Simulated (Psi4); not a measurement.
Polarizability calculation of C$_{3}$HP

System: C$_{3}$HP, SMILES C#CC#P.
Method: B3LYP/def2-TZVPD, RKS (Psi4 1.11).

The geometry comes from this level: GFN2-xTB.

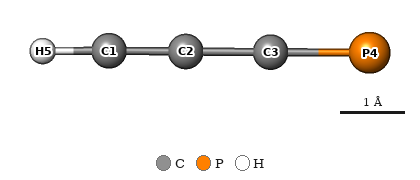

**Figure 1.** The input geometry (ball-and-stick view, seen at a tilt; atoms are numbered from 1 in the order of the input). Bond lengths as drawn: C–C 1.21 to 1.34 Å, C–H 1.05 Å and C–P 1.56 Å.

Input (input.in)
```
memory 1.6 GB

molecule {
  0 1
  C      0.178030     1.096660    -0.795450
  C      0.021240     0.124130    -0.089430
  C     -0.154790    -0.948700     0.693800
  P     -0.355060    -2.201220     1.610070
  H      0.310590     1.929140    -1.418980
  symmetry c1
}

set globals {
  reference            rks
  puream               true
  scf_type             df
  dft_radial_points    75
  dft_spherical_points 302
}

energy_value, wavefunction = properties("b3lyp/def2-TZVPD", properties=['dipole_polarizabilities'], return_wfn=True)
```

Hardware: 1 thread of Intel Xeon (Sapphire Rapids), 16 GiB of memory available, shared host.

Launch command:
```bash
psi4 -i input.in -o input.out -n 1
```

Output
```
Psi4 1.11 release

   => Loading Basis Set <=

    Name: DEF2-TZVPD
    Role: ORBITAL
    Keyword: BASIS

         ---------------------------------------------------------
                                   SCF
                              RKS Reference
                        1 Threads,   1525 MiB Core
         ---------------------------------------------------------

  ==> Geometry <==

    Molecular point group: c1
    Full point group: C1

    Geometry (in Angstrom), charge = 0, multiplicity = 1:

       Center              X                  Y                   Z               Mass
    ------------   -----------------  -----------------  -----------------  -----------------
         C            0.327346366413     2.022951243761    -1.474264417730    12.000000000000
         C            0.170556366413     1.050421243761    -0.768244417730    12.000000000000
         C           -0.005473633587    -0.022408756239     0.014985582270    12.000000000000
         P           -0.205743633587    -1.274928756239     0.931255582270    30.973761998420
         H            0.459906366413     2.855431243761    -2.097794417730     1.007825032230

  Running in c1 symmetry.

  Rotational constants: A =  63352.61916  B =      0.08941  C =      0.08941 [cm^-1]
  Rotational constants: A = 1899263741.72385  B =   2680.47687  C =   2680.47422 [MHz]
  Nuclear repulsion =  102.654797531846782

  Charge       = 0
  Multiplicity = 1
  Electrons    = 34
  Nalpha       = 17
  Nbeta        = 17

  ==> Algorithm <==

  SCF Algorithm Type is DF.
  DIIS enabled.
  MOM disabled.
  Fractional occupation disabled.
  Guess Type is SAD.
  Energy threshold   = 1.00e-06
  Density threshold  = 1.00e-06
  Integral threshold = 1.00e-12

  ==> Primary Basis <==

  Basis Set: DEF2-TZVPD
    Blend: DEF2-TZVPD
    Number of shells: 59
    Number of basis functions: 163
    Number of Cartesian functions: 187
    Spherical Harmonics?: true
    Max angular momentum: 3

  ==> DFT Potential <==

   => LibXC <=

    Version 7.1.2

   => Composite Functional: B3LYP <=

    B3LYP Hyb-GGA Exchange-Correlation Functional

    Deriv               =              1
    GGA                 =           TRUE
    Meta                =          FALSE

    Exchange Hybrid     =           TRUE
    MP2 Hybrid          =          FALSE

   => Exchange Functionals <=

    0.0800   Slater exchange
    0.7200         Becke 88

   => Exact (HF) Exchange <=

    0.2000               HF

   => Correlation Functionals <=

    0.1900   Vosko, Wilk & Nusair (VWN5_RPA)
    0.8100   Lee, Yang & Parr

   => LibXC Density Thresholds  <==

    XC_HYB_GGA_XC_B3LYP:  1.00E-15

   => Molecular Quadrature <=

    Radial Scheme          =       TREUTLER
    Pruning Scheme         =           NONE
    Nuclear Scheme         =       TREUTLER

    Blocking Scheme        =         OCTREE
    BS radius alpha        =              1
    Pruning alpha          =              1
    Radial Points          =             75
    Spherical Points       =            302
    Total Points           =         109249
    Total Blocks           =            890
    Max Points             =            256
    Max Functions          =            157
    Weights Tolerance      =       1.00E-15

   => Loading Basis Set <=

    Name: (DEF2-TZVPD AUX)
    Role: JKFIT
    Keyword: DF_BASIS_SCF

  ==> Integral Setup <==

  DFHelper Memory: AOs need 0.079 GiB; user supplied 0.691 GiB.
  SCF_SUBTYPE=INCORE selected. In-core MEM_DF algorithm will be used.
  Using in-core AOs.

  ==> MemDFJK: Density-Fitted J/K Matrices <==

    J tasked:                   Yes
    K tasked:                   Yes
    wK tasked:                   No
    Memory [MiB]:               707
    Algorithm:                 Core
    Schwarz Cutoff:           1E-12
    Mask sparsity (%):       2.0023
    Fitting Condition:        1E-10

   => Auxiliary Basis Set <=

  Basis Set: (DEF2-TZVPD AUX)
    Blend: DEF2-UNIVERSAL-JKFIT
    Number of shells: 119
    Number of basis functions: 371
    Number of Cartesian functions: 442
    Spherical Harmonics?: true
    Max angular momentum: 4

  Cached 100.0% of DFT collocation blocks in 0.427 [GiB].

  Minimum eigenvalue in the overlap matrix is 3.6200264260E-07.
  Reciprocal condition number of the overlap matrix is 4.0210263859E-08.
    Using symmetric orthogonalization.

  ==> Pre-Iterations <==

  SCF Guess: Superposition of Atomic Densities via on-the-fly atomic UHF (no occupation information).

   -------------------------
    Irrep   Nso     Nmo
   -------------------------
     A        163     163
   -------------------------
    Total     163     163
   -------------------------

  ==> Iterations <==

                           Total Energy        Delta E     RMS |[F,P]|

   @DF-RKS iter SAD:  -455.53012781984427   -4.55530e+02   0.00000e+00
   @DF-RKS iter   1:  -455.59653365053322   -6.64058e-02   6.43564e-03 ADIIS/DIIS
   @DF-RKS iter   2:  -450.54749451532297    5.04904e+00   1.43425e-02 ADIIS/DIIS
   @DF-RKS iter   3:  -456.14590549766325   -5.59841e+00   2.09884e-03 ADIIS/DIIS
   @DF-RKS iter   4:  -456.03997660642517    1.05929e-01   3.17254e-03 ADIIS/DIIS
   @DF-RKS iter   5:  -456.22008128614323   -1.80105e-01   9.03310e-04 ADIIS/DIIS
   @DF-RKS iter   6:  -456.23029195597150   -1.02107e-02   3.06702e-04 ADIIS/DIIS
   @DF-RKS iter   7:  -456.23173857606469   -1.44662e-03   6.83243e-05 DIIS
   @DF-RKS iter   8:  -456.23178118596388   -4.26099e-05   3.80490e-05 DIIS
   @DF-RKS iter   9:  -456.23180446571325   -2.32797e-05   3.51361e-06 DIIS
   @DF-RKS iter  10:  -456.23180467422003   -2.08507e-07   1.22432e-06 DIIS
   @DF-RKS iter  11:  -456.23180470357204   -2.93520e-08   1.23633e-07 DIIS
  Energy and wave function converged.

  ==> Post-Iterations <==

   Electrons on quadrature grid:
      Ntotal   =   33.9999995968 ; deviation = -4.032e-07

    Orbital Energies [Eh]
    ---------------------

    Doubly Occupied:

       1A    -77.074412     2A    -10.224109     3A    -10.210591
       4A    -10.206984     5A     -6.561250     6A     -4.721746
       7A     -4.721746     8A     -4.718881     9A     -0.810520
      10A     -0.727373    11A     -0.624426    12A     -0.545518
      13A     -0.377234    14A     -0.365444    15A     -0.365443
      16A     -0.263822    17A     -0.263819

    Virtual:

      18A     -0.090385    19A     -0.090377    20A      0.008407
      21A      0.027145    22A      0.041312    23A      0.060862
      24A      0.060907    25A      0.071644    26A      0.111443
      27A      0.111443    28A      0.136164    29A      0.136172
      30A      0.138915    31A      0.161807    32A      0.161876
      33A      0.173405    34A      0.185708    35A      0.185708
      36A      0.191287    37A      0.191289    38A      0.201625
      39A      0.232804    40A      0.257903    41A      0.258999
      42A      0.260441    43A      0.276396    44A      0.288435
      45A      0.288435    46A      0.300128    47A      0.329568
      48A      0.362452    49A      0.362478    50A      0.371367
      51A      0.371368    52A      0.424829    53A      0.424841
      54A      0.465300    55A      0.465301    56A      0.483216
      57A      0.484495    58A      0.485922    59A      0.522719
      60A      0.561740    61A      0.561745    62A      0.578138
      63A      0.611984    64A      0.642170    65A      0.642211
      66A      0.702998    67A      0.716263    68A      0.716269
      69A      0.740670    70A      0.740670    71A      0.778845
      72A      0.794677    73A      0.860460    74A      0.880662
      75A      0.880663    76A      0.906858    77A      0.907768
      78A      0.932630    79A      1.018661    80A      1.105509
      81A      1.105529    82A      1.107091    83A      1.168371
      84A      1.169585    85A      1.316670    86A      1.336610
      87A      1.336610    88A      1.344095    89A      1.344096
      90A      1.376009    91A      1.376311    92A      1.455768
      93A      1.492463    94A      1.492495    95A      1.493643
      96A      1.493696    97A      1.629836    98A      1.633412
      99A      1.633453   100A      1.672984   101A      1.695404
     102A      1.695638   103A      1.813514   104A      1.814144
     105A      1.818518   106A      1.890587   107A      1.920854
     108A      1.920884   109A      2.072522   110A      2.154282
     111A      2.217881   112A      2.218510   113A      2.272407
     114A      2.455999   115A      2.455999   116A      2.459011
     117A      2.459202   118A      2.484067   119A      2.484086
     120A      2.608996   121A      2.679723   122A      2.679723
     123A      2.781500   124A      2.900151   125A      2.900152
     126A      2.933779   127A      2.934098   128A      2.972370
     129A      2.972370   130A      3.028675   131A      3.029227
     132A      3.077351   133A      3.082871   134A      3.082880
     135A      3.112122   136A      3.167635   137A      3.167635
     138A      3.254167   139A      3.254167   140A      3.466185
     141A      3.480575   142A      3.483752   143A      3.584715
     144A      3.585040   145A      3.596616   146A      3.910721
     147A      3.949703   148A      3.949704   149A      4.464850
     150A      4.587753   151A      4.588031   152A      4.887018
     153A      5.097774   154A      5.098149   155A      5.339208
     156A      5.769352   157A      7.302298   158A      7.302420
     159A      8.051924   160A     15.537126   161A     22.627627
     162A     23.058309   163A     24.395971

    Final Occupation by Irrep:
              A
    DOCC [    17 ]
    NA   [    17 ]
    NB   [    17 ]

  @DF-RKS Final Energy:  -456.23180470357204

   => Energetics <=

    Nuclear Repulsion Energy =            102.6547975318467820
    One-Electron Energy =                -829.2323312808630362
    Two-Electron Energy =                 302.4681138425168569
    DFT Exchange-Correlation Energy =     -32.1223847970725700
    Empirical Dispersion Energy =           0.0000000000000000
    VV10 Nonlocal Energy =                  0.0000000000000000
    Total Energy =                       -456.2318047035720383

Computation Completed

Properties will be evaluated at   0.000000,   0.000000,   0.000000 [a0]

Properties computed using the B3LYP density matrix

 Multipole Moments:

 ------------------------------------------------------------------------------------
     Multipole            Electronic (a.u.)      Nuclear  (a.u.)        Total (a.u.)
 ------------------------------------------------------------------------------------

 L = 1.  Multiply by 2.5417464519 to convert [e a0] to [Debye]
 Dipole X            :         -0.5778954            0.6204471            0.0425517
 Dipole Y            :         -3.5880421            3.8499056            0.2618634
 Dipole Z            :          2.6268778           -2.8234402           -0.1965623
 Magnitude           :                                                    0.3301816

 ------------------------------------------------------------------------------------

         ---------------------------------------------------------
                       CPSCF Linear Response Solver
         ---------------------------------------------------------

   ==> Requested Responses <==

    Dipole polarizabilities

   ==> Coupled-Perturbed RKS Solver <==

    Maxiter             =         100
    Convergence         =   1.000E-06
    Number of equations =           3
   -----------------------------------------------------
     Iter   Residual RMS      Max RMS  Remain  Time [s]
   -----------------------------------------------------
    Guess      3.786e+00    4.482e+00       3         2
        1      1.488e+00    1.633e+00       3         4
        2      5.803e-01    6.133e-01       3         5
        3      2.504e-01    2.990e-01       3         7
        4      7.267e-02    7.698e-02       3         9
        5      1.691e-02    1.768e-02       3        10
        6      4.699e-03    6.172e-03       3        12
        7      9.110e-04    1.032e-03       3        13
        8      2.479e-04    3.005e-04       3        15
        9      3.425e-05    4.285e-05       3        17
       10      8.107e-06    9.710e-06       3        18
       11      1.101e-06    1.183e-06       3        20
       12      2.901e-07    3.456e-07       0        21
   -----------------------------------------------------

    Solver has converged.

   ==> Response Properties <==

    => Dipole polarizabilities <=

              X          Y          Z
    ----- ---------- ---------- ----------
      X     42.50935    8.57996   -6.25545
      Y      8.57996   94.21181  -38.70647
      Z     -6.25545  -38.70647   69.34326

	total time  =         27 seconds =       0.45 minutes

    Psi4 run time: 0:00:27.79
```

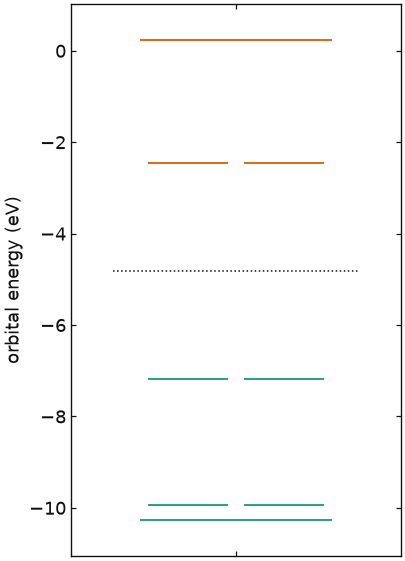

**Figure 2.** Orbital energies near the frontier; the dotted line parts filled from empty levels, and levels within 0.02 eV of each other stand side by side. Highest filled −7.18 eV, lowest empty −2.46 eV, 4.72 eV apart.

Key numbers

| quantity | value |
| --- | --- |
| outcome | converged |
| total energy | −456.231805 hartree |
| basis functions | 163 |
| HOMO | −7.18 eV |
| LUMO | −2.46 eV |
| dipole moment | 0.84 D |
| wall time | 29 s |
| peak memory | 0.72 GiB |
